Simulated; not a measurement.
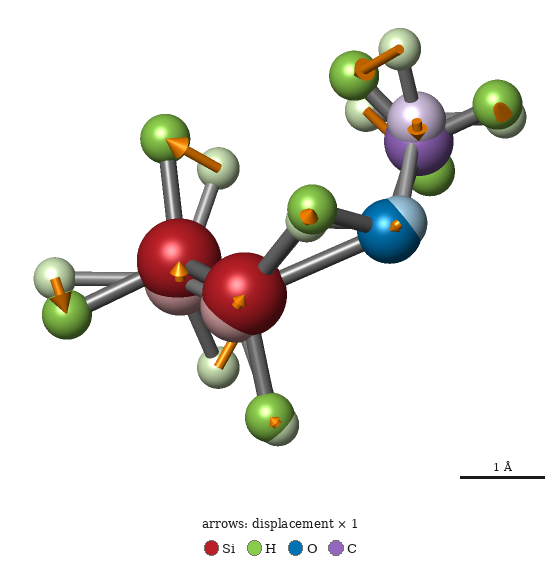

This is a saddle-point search of CH8OSi2 (coarse preliminary run). The starting structure is drawn faded, the final one solid; orange arrows show the displacements, at their true length. The two geometries are superimposed by the best rigid fit.

A ball-and-stick model, seen from a free direction.

The reaction that was planned forms Si1–H3, Si1–O4 and breaks H3–O4 (atoms numbered from 1 in input order).

Level of theory: RKS PBE0-D4/def2-SVP.

**Atoms of which element are displaced furthest, and by how much?**

Hydrogen: up to 1.10 Å, against 0.30 Å for carbon.

**What happened in the run?**

An H atom moves most after the best rigid fit: 1.10 Å. Largest moves by element: H 1.10 Å, C 0.30 Å, Si 0.26 Å, O 0.15 Å. Some distances before and after: O–Si 2.209 → 1.906 Å, C–Si 3.145 → 2.877 Å, H–Si 1.563 → 1.627 Å, Si–Si 2.368 → 2.358 Å. Bond angles that change, for instance: H–Si–H 115.4° → 120.8°, O–C–H 113.9° → 109.7°, Si–Si–H 124.1° → 127.6°. Groups turn about C–O by about 60°, Si–Si by about 30°. The search converged after 33 steps with a largest force component of 0.0017 eV/Å and a curvature of −15.49 eV/Å² along the mode that it followed.

Time and hardware: the run behind this (12 atoms in its input) took 1.8 min (wall time) on 4 threads (processor not recorded). The program was a development build.
